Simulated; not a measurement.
Geometry relaxation of HfH2Cl3F

The run: geometry relaxation of HfH2Cl3F. Method and program: RKS CAM-B3LYP/def2-SVP.

The input holds or restrains some coordinates. It belongs to a series of runs on one base structure; here: pulled along the bonds that form and break, towards end A. Figures and captions count atoms from 1; the log counts them from 0 in places.

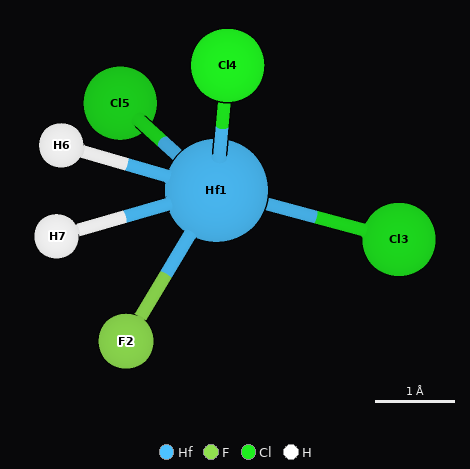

*The starting structure (ball-and-stick view, seen at a tilt; atoms are numbered from 1 in the order of the input). Sticks mark near contacts.*

Bond lengths as drawn: Cl–Hf 2.52 Å, F–Hf 2.33 Å and H–Hf 2.15 to 2.26 Å.

Results in brief

| quantity | value |
| --- | --- |
| outcome | converged under the restraints of the input |
| total energy | −41617.5681 eV |
| mean-field energy | −41617.5681 eV |
| largest force (length of the vector) at the end, held atoms and coordinates included | 1.802 eV/Å |
| hardware | 4 threads of Arm Neoverse V2, 24 GiB of memory available, shared host |
| wall time | 21 s (CPU time 79 s) |
| peak memory | 0.33 GiB |

Input
```yaml
crystal:
  periodic: [false, false, false]
  atoms:
    - { symbol: Hf, position_ang: [0.0, 0.0, 0.0] }
    - { symbol: F, position_ang: [0.0, 0.0, 2.33] }
    - { symbol: Cl, position_ang: [2.3764, 0.0, -0.8392] }
    - { symbol: Cl, position_ang: [-1.1869, 2.0563, -0.8392] }
    - { symbol: Cl, position_ang: [-1.1869, -2.0563, -0.8392] }
    - { symbol: H, position_ang: [-2.0403, 0.0, 0.6779] }
    - { symbol: H, position_ang: [-1.4831, 0.0, 1.7078] }
basis:
  gaussian: { orbitals: def2-SVP }
hamiltonian:
  xc: cam_b3lyp
relax:
  f_tol: 0.15
  max_steps: 25
  restrain:
    - { distance: [0, 5], at: 3.05, k: 30.0 }
    - { distance: [6, 1], at: 2.12, k: 30.0 }
    - { distance: [0, 1], at: 1.98, k: 30.0 }
    - { distance: [6, 5], at: 0.66, k: 30.0 }
output:
  orbitals: {}
```

Launch command:
```bash
dft run input.yaml --threads 4 --pin off --max-ram 5120MiB --backend cpu --events-out ev --progress --plain --runs-dir out
```

The program's output
```
The last accepted step is kept in [file] (removed where the run ends without a failure and the disk answers)
Engine: dft, aarch64-unknown-linux-gnu
Functional definition: CAM-B3LYP
  parameter alpha = 0.19
  parameter beta = 0.46
  parameter omega = 0.33/bohr
  parameter ac = 0.81
  exchange = (1 - alpha - beta)*b88_x + beta*b88_x_sr(omega) + alpha*exact_x + beta*exact_x_lr(omega)
  correlation = (1 - ac)*vwn5_c + ac*lyp_c
1114 factors; integrals over basis functions are off by at most 3.2e-4 eV
354 factors; integrals over basis functions are off by at most 6.7e-6 eV
mean field evaluation 1: about -41608.2958 eV, gradient 4.7e1 eV
mean field evaluation 2: about -41573.7920 eV, gradient 1.5e2 eV
mean field evaluation 4: about -41614.0033 eV, gradient 7.4e0 eV
mean field evaluation 8: about -41614.1432 eV, gradient 7.2e-2 eV
mean field evaluation 16: about -41614.1432 eV, gradient 3.3e-5 eV
mean field -41614.14317307 eV, -1529.2915545310 hartree, gradient 3.3e-5 eV, S^2 0.000000; 0 other end points of the search recorded, 0 dependent functions left out
the calculation of the forces begins
reference -41614.14333713 eV, -1529.2915605602 hartree; 37, 37 occupied and 73, 73 virtual orbitals, 1114 factors
relax step   1: F+E_penalty+E_count = -41614.14317307 eV  Δ(F+E_penalty+E_count) = +0.000e0 eV  max|allowed force component| = 3.884e0 eV/Å  E_restraint = 21.83174965 eV  max|allowed force component, restraints' pulls added| = 2.549e1 eV/Å  Δτ_max = 0.0000 Å  (31 SCF iters, accepted)
  distance Hf 0 - H 5 = 2.1500 Å
  distance H 6 - F 1 = 1.6083 Å
  distance Hf 0 - F 1 = 2.3300 Å
  distance H 6 - H 5 = 1.1710 Å
these checks for a lower state are left out or cut short: starts, cluster_reference, orbital_swaps, neighbouring_geometries, increment
1114 factors; integrals over basis functions are off by at most 3.3e-4 eV
354 factors; integrals over basis functions are off by at most 7.0e-6 eV
mean field -41615.32016994 eV, -1529.3348083681 hartree, gradient 2.2e-5 eV, S^2 0.000000; 0 other end points of the search recorded, 0 dependent functions left out
the calculation of the forces begins
reference -41615.32033299 eV, -1529.3348143600 hartree; 37, 37 occupied and 73, 73 virtual orbitals, 1114 factors
relax step   2: F+E_penalty+E_count = -41615.32016994 eV  Δ(F+E_penalty+E_count) = -1.177e0 eV  max|allowed force component| = 4.189e0 eV/Å  E_restraint = 9.06942982 eV  max|allowed force component, restraints' pulls added| = 1.578e1 eV/Å  Δτ_max = 0.1949 Å  (38 SCF iters, accepted)
  distance Hf 0 - H 5 = 2.4412 Å
  distance H 6 - F 1 = 1.8065 Å
  distance Hf 0 - F 1 = 2.2279 Å
  distance H 6 - H 5 = 0.9325 Å
these checks for a lower state are left out or cut short: starts, cluster_reference, orbital_swaps, neighbouring_geometries, increment
1114 factors; integrals over basis functions are off by at most 3.9e-4 eV
354 factors; integrals over basis functions are off by at most 7.3e-6 eV
mean field evaluation 32: about -41616.2454 eV, gradient 1.2e-4 eV
mean field -41616.24539358 eV, -1529.3688097100 hartree, gradient 1.3e-5 eV, S^2 0.000000; 0 other end points of the search recorded, 0 dependent functions left out
the calculation of the forces begins
reference -41616.24555476 eV, -1529.3688156330 hartree; 37, 37 occupied and 73, 73 virtual orbitals, 1114 factors
relax step   3: F+E_penalty+E_count = -41616.24539358 eV  Δ(F+E_penalty+E_count) = -9.252e-1 eV  max|allowed force component| = 4.765e0 eV/Å  E_restraint = 2.08291795 eV  max|allowed force component, restraints' pulls added| = 8.885e0 eV/Å  Δτ_max = 0.1944 Å  (39 SCF iters, accepted)
  distance Hf 0 - H 5 = 2.7027 Å
  distance H 6 - F 1 = 2.0542 Å
  distance Hf 0 - F 1 = 2.0687 Å
  distance H 6 - H 5 = 0.7375 Å
these checks for a lower state are left out or cut short: starts, cluster_reference, orbital_swaps, neighbouring_geometries, increment
1114 factors; integrals over basis functions are off by at most 4.0e-4 eV
354 factors; integrals over basis functions are off by at most 6.9e-6 eV
mean field -41617.13077459 eV, -1529.4013468618 hartree, gradient 1.1e-5 eV, S^2 0.000000; 0 other end points of the search recorded, 0 dependent functions left out
the calculation of the forces begins
reference -41617.13093453 eV, -1529.4013527393 hartree; 37, 37 occupied and 73, 73 virtual orbitals, 1114 factors
relax step   4: F+E_penalty+E_count = -41617.13077459 eV  Δ(F+E_penalty+E_count) = -8.854e-1 eV  max|allowed force component| = 3.258e0 eV/Å  E_restraint = 0.38488214 eV  max|allowed force component, restraints' pulls added| = 3.163e0 eV/Å  Δτ_max = 0.1948 Å  (39 SCF iters, accepted)
  distance Hf 0 - H 5 = 2.9077 Å
  distance H 6 - F 1 = 2.1310 Å
  distance Hf 0 - F 1 = 1.9659 Å
  distance H 6 - H 5 = 0.7314 Å
these checks for a lower state are left out or cut short: starts, cluster_reference, orbital_swaps, neighbouring_geometries, increment
1114 factors; integrals over basis functions are off by at most 4.1e-4 eV
354 factors; integrals over basis functions are off by at most 6.2e-6 eV
mean field -41617.52944661 eV, -1529.4159977883 hartree, gradient 8.8e-6 eV, S^2 0.000000; 0 other end points of the search recorded, 0 dependent functions left out
the calculation of the forces begins
reference -41617.52960742 eV, -1529.4160036980 hartree; 37, 37 occupied and 73, 73 virtual orbitals, 1114 factors
relax step   5: F+E_penalty+E_count = -41617.52944661 eV  Δ(F+E_penalty+E_count) = -3.987e-1 eV  max|allowed force component| = 1.485e0 eV/Å  E_restraint = 0.07355876 eV  max|allowed force component, restraints' pulls added| = 5.658e-1 eV/Å  Δτ_max = 0.2000 Å  (36 SCF iters, accepted)
  distance Hf 0 - H 5 = 3.0317 Å
  distance H 6 - F 1 = 2.1331 Å
  distance Hf 0 - F 1 = 1.9482 Å
  distance H 6 - H 5 = 0.7182 Å
these checks for a lower state are left out or cut short: starts, cluster_reference, orbital_swaps, neighbouring_geometries, increment
1114 factors; integrals over basis functions are off by at most 4.1e-4 eV
354 factors; integrals over basis functions are off by at most 6.0e-6 eV
mean field -41617.55871766 eV, -1529.4170734794 hartree, gradient 1.0e-5 eV, S^2 0.000000; 0 other end points of the search recorded, 0 dependent functions left out
the calculation of the forces begins
reference -41617.55887888 eV, -1529.4170794041 hartree; 37, 37 occupied and 73, 73 virtual orbitals, 1114 factors
relax step   6: F+E_penalty+E_count = -41617.55871766 eV  Δ(F+E_penalty+E_count) = -2.927e-2 eV  max|allowed force component| = 1.460e0 eV/Å  E_restraint = 0.07833284 eV  max|allowed force component, restraints' pulls added| = 2.240e-1 eV/Å  Δτ_max = 0.0560 Å  (33 SCF iters, accepted)
  distance Hf 0 - H 5 = 3.0422 Å
  distance H 6 - F 1 = 2.1293 Å
  distance Hf 0 - F 1 = 1.9409 Å
  distance H 6 - H 5 = 0.7196 Å
these checks for a lower state are left out or cut short: starts, cluster_reference, orbital_swaps, neighbouring_geometries, increment
1114 factors; integrals over basis functions are off by at most 4.1e-4 eV
354 factors; integrals over basis functions are off by at most 6.1e-6 eV
mean field evaluation 64: about -41617.5367 eV, gradient 9.3e-2 eV
mean field -41617.56798803 eV, -1529.4174141593 hartree, gradient 1.7e-5 eV, S^2 0.000000; 0 other end points of the search recorded, 0 dependent functions left out
the calculation of the forces begins
reference -41617.56814962 eV, -1529.4174200975 hartree; 37, 37 occupied and 73, 73 virtual orbitals, 1114 factors
relax step   7: F+E_penalty+E_count = -41617.56798803 eV  Δ(F+E_penalty+E_count) = -9.270e-3 eV  max|allowed force component| = 1.458e0 eV/Å  E_restraint = 0.07855600 eV  max|allowed force component, restraints' pulls added| = 1.204e-1 eV/Å  Δτ_max = 0.0445 Å  (33 SCF iters, accepted)
```

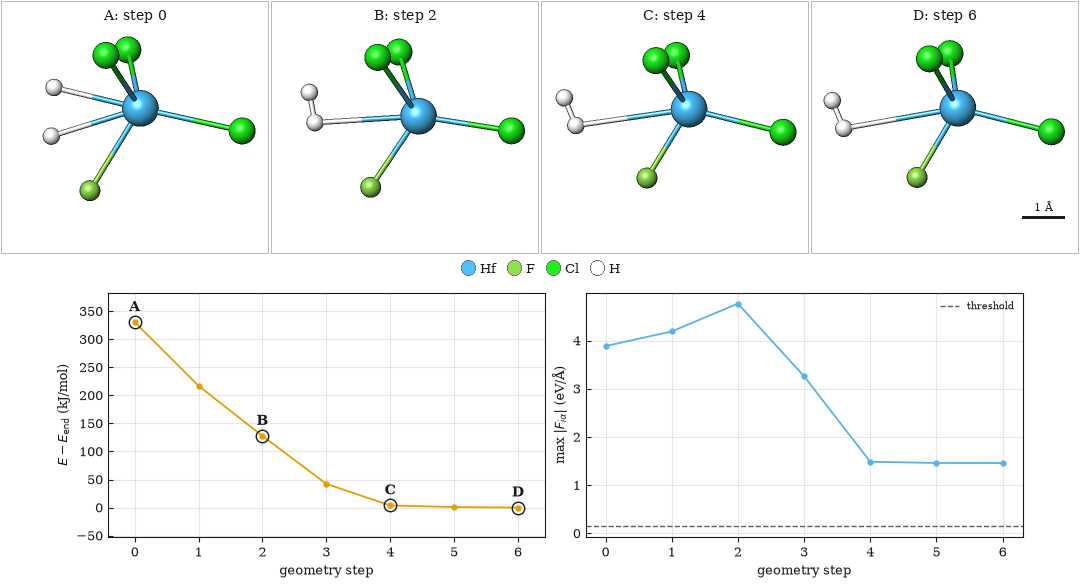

*Frames of the restrained relaxation (ball-and-stick view, seen on its broad side) above the curves, on which the letters mark them (the first geometry is step 0 here and step 1 in the log).*

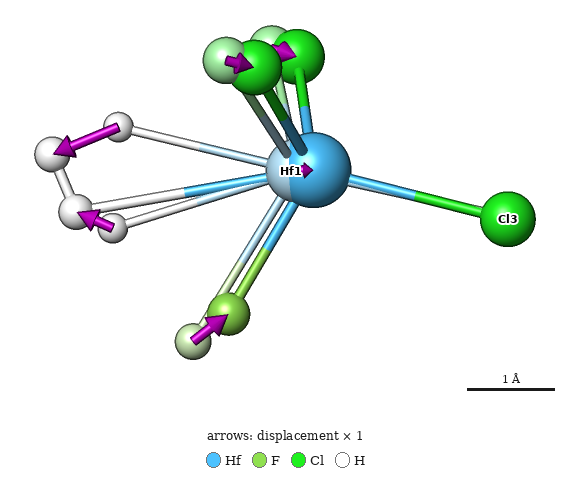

*Start (faint) and end (solid) with the displacements as pink arrows, at true length (ball-and-stick view, seen on its broad side). The two geometries are laid on each other by the best rigid fit.*

After 6 geometry steps the energy has fallen by 330.4 kJ/mol. The largest force component goes from 3.9 to 1.5 eV/Å. H6 moves most after the best rigid fit: 0.83 Å. By element the largest moves are H 0.83 Å, F 0.52 Å, Cl 0.35 Å, Hf 0.18 Å. Among the contacts that change: Hf1–H6 2.150 → 3.049 Å, Hf1–H7 2.262 → 2.809 Å, H6–H7 1.171 → 0.720 Å, Hf1–F2 2.330 → 1.940 Å. New bonds form: H6–H7 (1.17 → 0.72 Å). Bonds break: Hf1–H6 (2.15 → 3.05 Å). Among the angles that change: F2–Hf1–H7 41.0° → 49.2°, Cl3–Hf1–H7 150.4° → 156.0°, F2–Hf1–Cl3 109.5° → 106.8°. (Atoms are counted from 1 in the order of the input.)

```
  distance Hf 0 - H 5 = 3.0487 Å
  distance H 6 - F 1 = 2.1283 Å
  distance Hf 0 - F 1 = 1.9401 Å
  distance H 6 - H 5 = 0.7198 Å
1114 factors; integrals over basis functions are off by at most 4.1e-4 eV
354 factors; integrals over basis functions are off by at most 6.1e-6 eV
mean field -41617.56798803 eV, -1529.4174141593 hartree, gradient 1.7e-5 eV, S^2 0.000000; 1 other end points of the search recorded, 0 dependent functions left out
the calculation of the forces begins
reference -41617.56814962 eV, -1529.4174200975 hartree; 37, 37 occupied and 73, 73 virtual orbitals, 1114 factors
Total energy: -41617.56814962 eV, -1529.4174200975 hartree
Atom 0 at     0.156371     0.000000    -0.090405 Å, force     0.014252    -0.000000     1.096077 eV/Å
Atom 1 at     0.163430     0.000000     1.849647 Å, force     0.236600     0.000000    -1.108473 eV/Å
Atom 2 at     2.387635     0.000000    -0.773051 Å, force    -0.058041    -0.000000     0.012408 eV/Å
Atom 3 at    -0.861377     1.928361    -0.933915 Å, force     0.023062    -0.021117     0.002518 eV/Å
Atom 4 at    -0.861377    -1.928361    -0.933915 Å, force     0.023062     0.021117     0.002518 eV/Å
Atom 5 at    -2.542835     0.000001     1.326886 Å, force    -1.457704     0.000000    -1.059678 eV/Å
Atom 6 at    -1.962647    -0.000001     1.752852 Å, force     1.218769    -0.000000     1.054630 eV/Å
Dipole moment:    -0.081784     0.000000     0.003558 e Å
```

Trajectory as extended XYZ (Å, eV, eV/Å), 7 frames, from step=1 to step=7
```
7
Properties=species:S:1:pos:R:3:forces:R:3 step=1 energy=-41614.14317
Hf    0.0000    0.0000    0.0000   -0.9606   0.0000   1.5367
F     0.0000    0.0000    2.3300   -0.1470   0.0000  -3.8845
Cl    2.3764    0.0000   -0.8392   -2.1886   0.0000   0.8248
Cl   -1.1869    2.0563   -0.8392    1.4590  -1.8806   0.5641
Cl   -1.1869   -2.0563   -0.8392    1.4590   1.8806   0.5641
H    -2.0403    0.0000    0.6779    1.5564   0.0000   3.4939
H    -1.4831    0.0000    1.7078   -1.1781   0.0000  -3.0991
7
Properties=species:S:1:pos:R:3:forces:R:3 step=2 energy=-41615.32017
Hf    0.1459    0.0000    0.0279   -3.0006   0.0000   2.2566
F     0.0730    0.0000    2.2546    0.7962   0.0000  -4.1886
Cl    2.3639    0.0000   -0.8339   -0.9938   0.0000   0.4412
Cl   -1.1705    2.0353   -0.8324    1.7269  -2.0228   0.7141
Cl   -1.1705   -2.0353   -0.8324    1.7269   2.0228   0.7141
H    -2.1589    0.0000    0.8325    1.9295   0.0000   2.6631
H    -1.6035    0.0000    1.5817   -2.1852   0.0000  -2.6005
7
Properties=species:S:1:pos:R:3:forces:R:3 step=3 energy=-41616.24539
Hf    0.2657    0.0000    0.0574   -4.7655   0.0000   1.8929
F     0.1758    0.0000    2.1241    0.8076   0.0000  -3.4321
Cl    2.3631    0.0000   -0.8314    0.6870   0.0000  -0.1732
Cl   -1.1302    1.9920   -0.8152    1.7963  -1.9131   0.7796
Cl   -1.1302   -1.9920   -0.8152    1.7963   1.9131   0.7796
H    -2.2798    0.0000    0.9656   -0.6297   0.0000  -0.6987
H    -1.7853    0.0000    1.5128    0.3081   0.0000   0.8519
7
Properties=species:S:1:pos:R:3:forces:R:3 step=4 energy=-41617.13077
Hf    0.2705    0.0000    0.0278   -3.2581   0.0000   0.7534
F     0.2145    0.0000    1.9928    0.5460   0.0000  -1.7982
Cl    2.3981    0.0000   -0.8385    0.5374   0.0000  -0.1206
Cl   -1.0491    1.9169   -0.7850    1.2399  -1.1890   0.4681
Cl   -1.0491   -1.9169   -0.7850    1.2399   1.1890   0.4681
H    -2.4435    0.0000    1.0711   -0.8811   0.0000  -0.7043
H    -1.8622    0.0000    1.5149    0.5761   0.0000   0.9336
7
Properties=species:S:1:pos:R:3:forces:R:3 step=5 energy=-41617.52945
Hf    0.1901    0.0000   -0.0882   -0.3957   0.0000   1.2479
F     0.1760    0.0000    1.8600    0.3163   0.0000  -1.3891
Cl    2.4228    0.0000   -0.7949   -0.1748   0.0000   0.0314
Cl   -0.9157    1.9341   -0.8527    0.2520  -0.2588   0.0300
Cl   -0.9157   -1.9341   -0.8527    0.2520   0.2588   0.0300
H    -2.5294    0.0000    1.2518   -1.4846   0.0000  -1.0766
H    -1.9490    0.0000    1.6748    1.2348   0.0000   1.1263
7
Properties=species:S:1:pos:R:3:forces:R:3 step=6 energy=-41617.55872
Hf    0.1631    0.0000   -0.1067   -0.0190   0.0000   1.2035
F     0.1755    0.0000    1.8342    0.2274   0.0000  -1.1966
Cl    2.4132    0.0000   -0.7519   -0.1778   0.0000  -0.0107
Cl   -0.8945    1.9334   -0.9045    0.1074  -0.0984  -0.0046
Cl   -0.8945   -1.9334   -0.9045    0.1074   0.0984  -0.0046
H    -2.5324    0.0000    1.3037   -1.4600   0.0000  -1.0503
H    -1.9512    0.0000    1.7279    1.2146   0.0000   1.0633
7
Properties=species:S:1:pos:R:3:forces:R:3 step=7 energy=-41617.56799
Hf    0.1564    0.0000   -0.0904    0.0143   0.0000   1.0961
F     0.1634    0.0000    1.8496    0.2366   0.0000  -1.1085
Cl    2.3876    0.0000   -0.7731   -0.0580   0.0000   0.0124
Cl   -0.8614    1.9284   -0.9339    0.0231  -0.0211   0.0025
Cl   -0.8614   -1.9284   -0.9339    0.0231   0.0211   0.0025
H    -2.5428    0.0000    1.3269   -1.4577   0.0000  -1.0597
H    -1.9626    0.0000    1.7529    1.2188   0.0000   1.0546
```

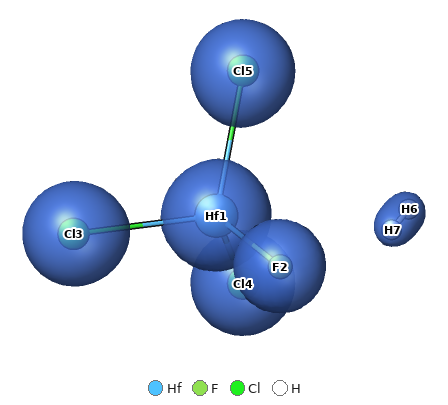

*Isosurface of the total electron density at 1 e/Å³ (blue), seen at a tilt.*

At this value the surface falls into six separate pieces. It is pinched off along the Hf···H (2.81 Å), Hf–F (1.94 Å) and Hf–Cl (2.33 Å) contacts. On the grid the lowest density along these lines, outside the cores, is 0.07 e/Å³ (Hf···H, 2.81 Å), 0.79 e/Å³ (Hf–F, 1.94 Å), 0.58 e/Å³ (Hf–Cl, 2.33 Å) and 1.8 e/Å³ (H–H, 0.72 Å).

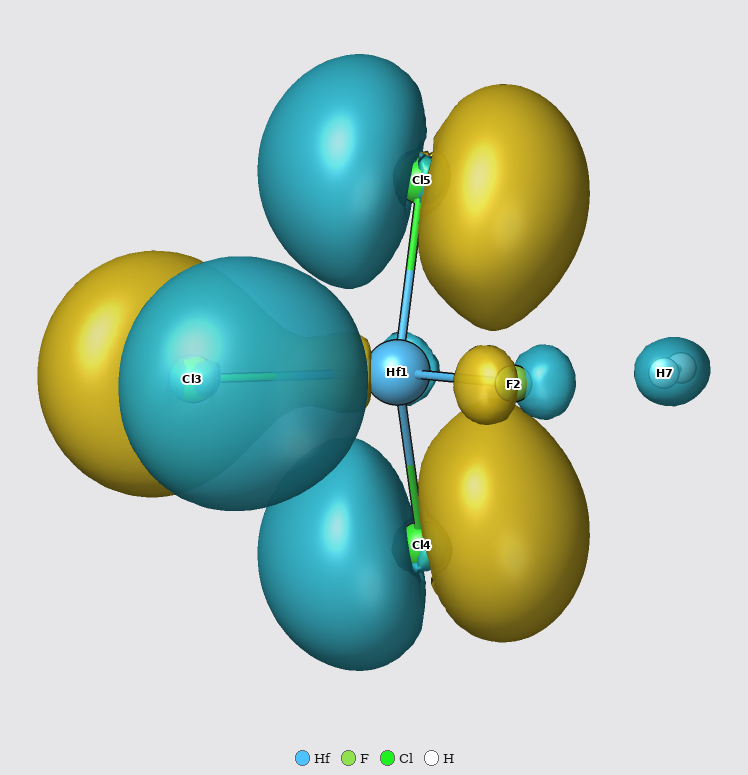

*The HOMO−1 at ±0.06 Å⁻³ᐟ² (yellow and cyan are the two phases), seen face on.*

Its energy is −11.18 eV.
